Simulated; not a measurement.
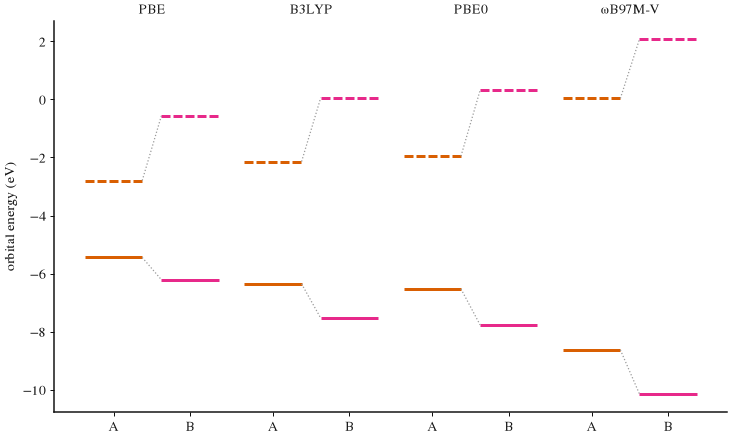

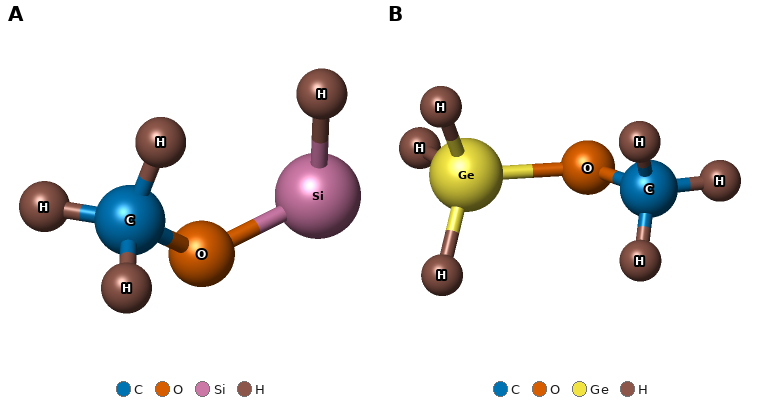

One change: A, CH₄OSi (SMILES CO[SiH]), becomes B, CH₆GeO (SMILES C[O][GeH3]). SiH on O is replaced by GeH₃. HOMO (solid) and LUMO (dashed) computed in def2-TZVPP at PBE0-D4/def2-TZVP geometries, both minima by their frequencies, gas phase. Empty levels above zero depend strongly on the basis.

Question: What does the change do to HOMO and LUMO?

Answer: PBE: the HOMO falls by 0.77 eV, the LUMO rises by 2.23 eV, and the separation goes from 2.65 to 5.64 eV. B3LYP: the HOMO falls by 1.18 eV, the LUMO rises by 2.20 eV, and the separation goes from 4.22 to 7.59 eV. PBE0: the HOMO falls by 1.24 eV, the LUMO rises by 2.27 eV, and the separation goes from 4.58 to 8.08 eV. ωB97M-V: the HOMO falls by 1.52 eV, the LUMO rises by 2.04 eV, and the separation goes from 8.66 to 12.23 eV.

Question: Do the functionals agree on the effect?

Answer: They agree on the direction for both levels; the HOMO shift lies between −1.52 and −0.77 eV and the LUMO shift between 2.04 and 2.27 eV, while the separations themselves differ by up to 6.6 eV between functionals.
